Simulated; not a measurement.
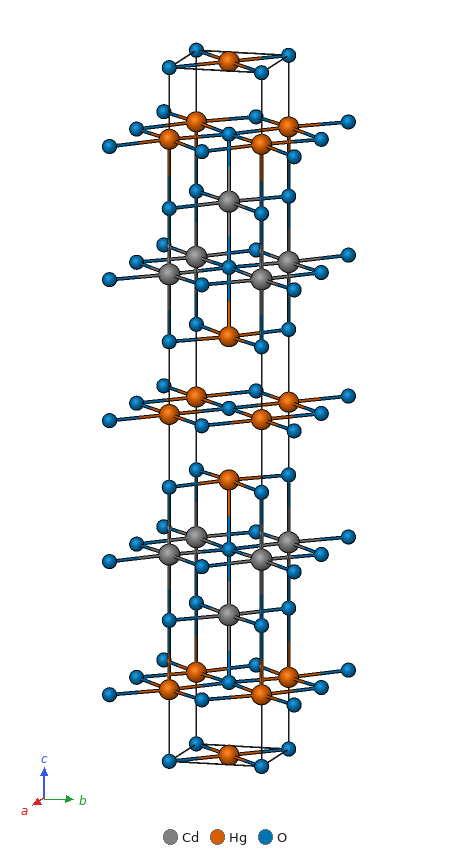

An orthographic ball-and-stick view of the structure, slightly off an axis. The conventional unit cell is outlined; an atom on or near a face, edge or corner is repeated at each equivalent position. A few atoms beyond the faces are included.

Cd2Hg3O5, space group I4/mmm (No. 139), a = 3.399 Å, b = 3.399 Å, c = 24.954 Å, α = 90.00°, β = 90.00°, γ = 90.00°. Its origin is a structure type filled with these elements by a generator (whether the compound takes this form wasn't checked). Earlier steps of the study, as a rule a relaxation of our own, may have changed the cell and positions, so they can lie some per cent off the listed ones. A calculation with the program used it as input.

This one geometry was computed with an electronic-structure code (DFT, plane waves, PAW) at three levels of theory: LDA, r2SCAN and PBE.

Q: Which level gives the highest pressure at this volume, and what does that say about its equilibrium volume?

A: Highest: PBE (0.0 GPa), which points to the largest equilibrium volume. Lowest, with the smallest volume: LDA (-10.9 GPa). Levels within 0.5 GPa of each other can't be told apart.

Q: How does the band gap change with the level of theory?

A: All levels give a metal, though semilocal functionals underestimate gaps and can close a small one.

Q: Collect the results in a table.

A:
| level | cutoff (eV) | k-mesh of the run's cell | gap (eV) | pressure (GPa) |
| --- | --- | --- | --- | --- |
| LDA | 420 | 16×16×16 | metal | -10.9 |
| r2SCAN | 500 | 16×16×16 | metal | -5.0 |
| PBE | 420 | 16×16×16 | metal | 0.0 |

Gaps are taken on the k-mesh, the band path or extra points of each run.

Wall-clock times with 10 atoms in the input: PBE single point, 2.7 min; LDA single point, 2.9 min; r2SCAN single point, 5.5 min. They ran on 4 threads of Arm Neoverse V2. Launch command: `dft run input.yaml --threads 4 --pin off --max-ram 8192MiB --backend cpu --events-out ev --progress --plain --runs-dir out`. Each time covers all that its run computed. The hosts were shared, and the program was a development build.
